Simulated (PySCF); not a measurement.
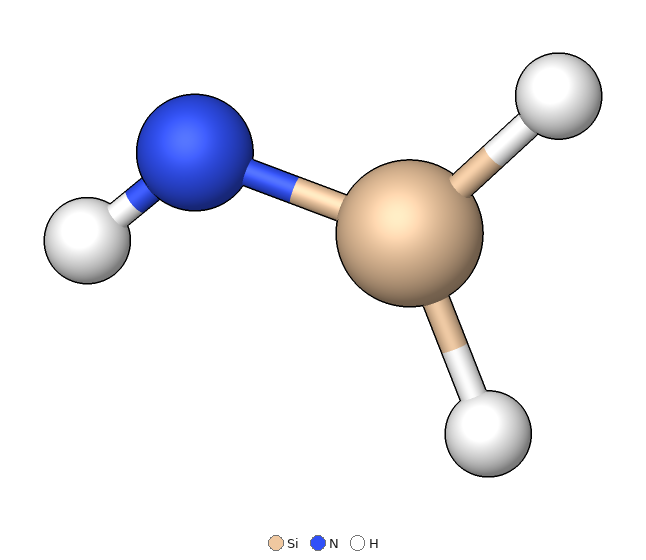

The computed structure is the end point of a PBE0-D4/def2-TZVP optimisation. No frequency run is at hand to confirm it as a minimum.

Describe the molecule.

The molecule is H3NSi. This geometry has Cs symmetry. All atoms lie on one plane. Coordination: 1 Si trigonal planar; 1 N bent.

Time and hardware: the PBE0-D4/def2-TZVP relaxation behind this (5 atoms in its input) took 6.5 s (wall time) on 4 threads of Arm Neoverse N1. The host was shared, so the time is rough.
